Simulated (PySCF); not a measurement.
**TaO (doublet): density, localisation and related maps**

```xyz
2

Ta    0.0000    0.0000   -0.1367
O     0.0000    0.0000    1.5463
```

Core potentials replace the inner electrons of Ta.

Theory: PBE0/def2-TZVPPD, non-relativistic Hamiltonian with scalar-relativistic core potentials where named, at a bond length of 1.683 Å in PySCF.

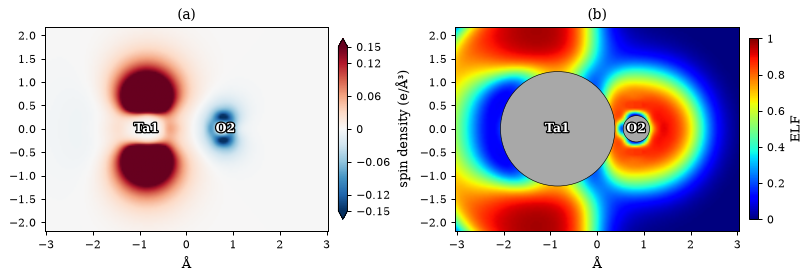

Figure 1. (a) spin density (α minus β); (b) ELF on a plane that holds the molecular axis. Grey discs cover the atomic cores in the ELF map.

> What does the map show?

Atoms in the plane: Ta and O. Ta–O (1.68 Å): the ELF peaks at about 0.85 in the valence shell of O, 0.5 Å from its nucleus, and is about 0.40 at the midpoint. The unpaired spin (1 electron) lies mostly on Ta1 (about 1.0), in electrons by Hirshfeld's partition.

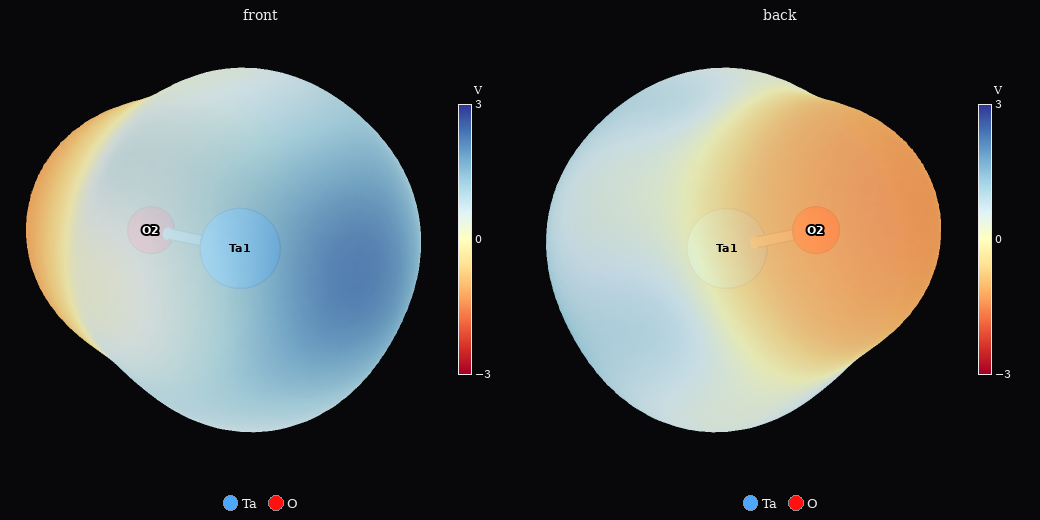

Figure 2. The molecular electrostatic potential painted on the density surface at 0.002 e/bohr³, seen from the front and from behind; the colour scale runs from red (negative) to blue (positive).

> Which sites attract a positive test charge, and which a negative one?

A positive charge is drawn to the negative regions and a negative charge to the positive ones. The most negative region (about −1.4 V, or −32 kcal/mol for a unit charge) lies over O2, the most positive (about +2.3 V, or +53 kcal/mol for a unit charge) over Ta1. O2 is a likely acceptor of a hydrogen bond.
